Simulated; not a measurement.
**ZrV2: one candidate structure**

Aim: relax ZrV2 from this start, fluorite type (Fm-3m, No. 225), and see where it ends.

Program: an electronic-structure code. Level of theory: DFT PBE, scalar-relativistic, plane waves, PAW. These are calculated values, not measurements.

## 1. Starting point

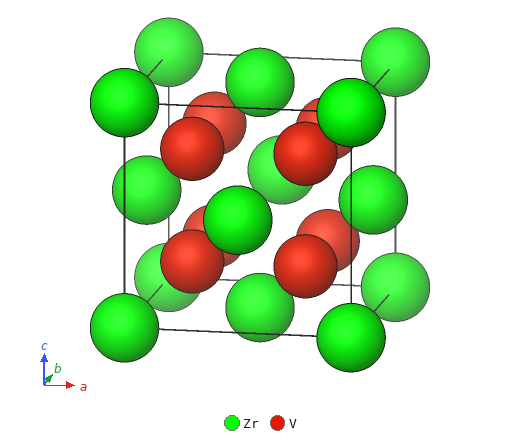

The starting structure, seen slightly off an axis (zirconium green, vanadium red). Atoms on the faces are drawn again on the opposite ones. The cell drawn here is the conventional one.

Coordinates:

```
Zr V
1.0
     0.00000    2.90815    2.90815
     2.90815    0.00000    2.90815
     2.90815    2.90815    0.00000
Zr V
1 2
Direct
  0.00000 0.00000 0.00000
  0.25000 0.25000 0.25000
  0.75000 0.75000 0.75000
```

## 2. Quick check of gap, pressure and forces

File input.yaml:

```yaml
crystal:
  lattice:
    - [0.0, 2.9081532379, 2.9081532379]
    - [2.9081532379, 0.0, 2.9081532379]
    - [2.9081532379, 2.9081532379, 0.0]
  atoms:
    - { symbol: Zr, position: [0.0, 0.0, 0.0] }
    - { symbol: V, position: [0.25, 0.25, 0.25], spin: 2.0 }
    - { symbol: V, position: [0.75, 0.75, 0.75], spin: 2.0 }
basis:
  ecutwfc: 420
kpoints:
  mp_grid: { grid: [6, 6, 6] }
hamiltonian:
  xc: pbe
scf:
  occupations: { method: gaussian, width: 0.1 }
  lower_state_search: "off"
output:
  forces: true
  stress: true
  eigenvalues: true
  populations: true
magnetization:
  spin_polarized: true
```

Run with:

```sh
dft run input.yaml --threads 1 --pin off --max-ram 2560MiB --backend cpu --events-out ev --progress --plain --runs-dir out
```

Output (excerpt; [...] marks lines left out):

```text
Warning: RAYON_NUM_THREADS=1 ignored (pool sized by the plan → 1); use --threads N
[...]
Pseudopotentials: kind: paw
Pseudopotential: Zr, paw, valence charge 12, recommended cutoff 420 eV (normal), Zr.paw
Pseudopotential: V, paw, valence charge 13, recommended cutoff 420 eV (normal), V.paw
Functional definition: PBE
[...]
Crystal: 3 atoms, lattice volume = 49.191 Å³
Basis set: ecut = 420 eV, 941 PW (Γ), exchange–correlation on 60×60×60 points (8 copies of the dense FFT grid, shifted against one another)
Bands: 26, of which v1, the nominal top of the filled ones, is band 19 counted from 1 (18 counted from 0)
Symmetry: 48 space group operations
Space group: Fm-3m (ITA 225), of the structure as read, at distance tolerance 3.7e-5 Å
Magnetic group: BNS 225.116 (UNI 1618), of the structure as read, at distance tolerance 3.7e-5 Å
k-points: 16 of 216
[...]
WARN: the starting moments were not kept: the SCF closed with an absolute magnetisation of 1.8e-6 μB, where they sum to 4 μB in size (2 sites). That is at most 0.1 of that sum. Measured as dr2_m measures the in/out step, that magnetisation stands 6.0e-13 eV from none, at or under the [...]
Free energy (F): -10004.404897 eV
[...]
E sigma→0 (E₀):  -10004.398234 eV
Entropy (-TS):   -0.013326 eV (-4.442 meV/atom)
Fermi energy:    15.480755 eV
[...]
--- Forces (eV/Å), atoms counted from 1 ---
  atom   1  Zr    -0.00000000     0.00000000    -0.00000000
  atom   2  V      0.00000000     0.00000000    -0.00000000
  atom   3  V      0.00000000     0.00000000     0.00000000
[...]
--- Stress (GPa, compression-positive) ---
       19.673942       0.000000      -0.000000
       -0.000000      19.673942      -0.000000
        0.000000       0.000000      19.673942
  P = ⅓ Tr σ = 19.6739 GPa (196.739 kbar)
--- Band table (eV; the first three rows and the last of 32) ---
[... band rows left out ...]
[...]
--- Löwdin populations: 3 sites ---
  site symbol       q [e]    m [muB]
     0     Zr     12.5568    -0.0000
     1      V     12.6466     0.0000
     2      V     12.6466     0.0000
  spilling = 0.003948 (of n_electrons = 38.000000)
```

It took 6.4 s on 1 thread of Arm Neoverse V1, shared host; peak memory 0.33 GiB.

Per atom:

```tsv
atom	Löwdin electrons
Zr1	12.56
V2	12.65
V3	12.65
```

From the probe: pressure 19.7 GPa, largest force 0.00 eV/Å, gap on this mesh none (metal). With stress or forces this large, a rough relaxation on a coarse mesh goes ahead of the careful one.

[end of part 1 of 3]
